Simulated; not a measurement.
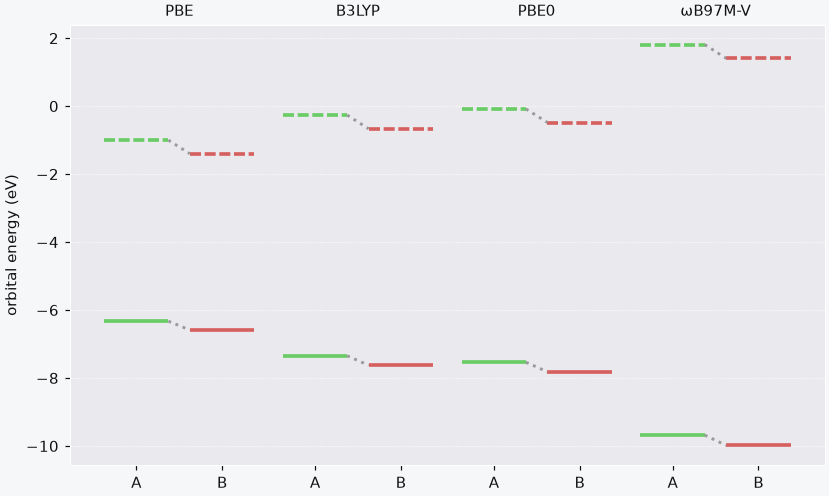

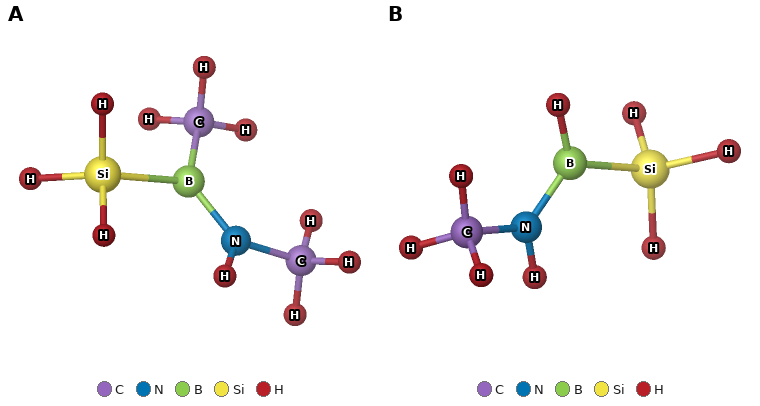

One change: A, C₂H₁₀BNSi (SMILES CNB(C)[SiH3]), becomes B, CH₈BNSi (SMILES CNB[SiH3]). CH₃ on B is replaced by H. HOMO (solid) and LUMO (dashed) computed in def2-TZVPP at PBE0-D4/def2-TZVP geometries, both minima by their frequencies, gas phase. Empty levels above zero depend strongly on the basis.

What does the change do to HOMO and LUMO?

Answer. PBE: the HOMO falls by 0.26 eV, the LUMO falls by 0.40 eV, and the separation goes from 5.33 to 5.19 eV. B3LYP: the HOMO falls by 0.28 eV, the LUMO falls by 0.40 eV, and the separation goes from 7.08 to 6.96 eV. PBE0: the HOMO falls by 0.28 eV, the LUMO falls by 0.40 eV, and the separation goes from 7.45 to 7.33 eV. ωB97M-V: the HOMO falls by 0.30 eV, the LUMO falls by 0.41 eV, and the separation goes from 11.49 to 11.39 eV.

Do the functionals agree on the effect?

Answer. They agree on the direction for both levels; the HOMO shift lies between −0.30 and −0.26 eV and the LUMO shift between −0.41 and −0.40 eV, while the separations themselves differ by up to 6.2 eV between functionals.

Known limits of this run: one conformer of each flexible molecule.
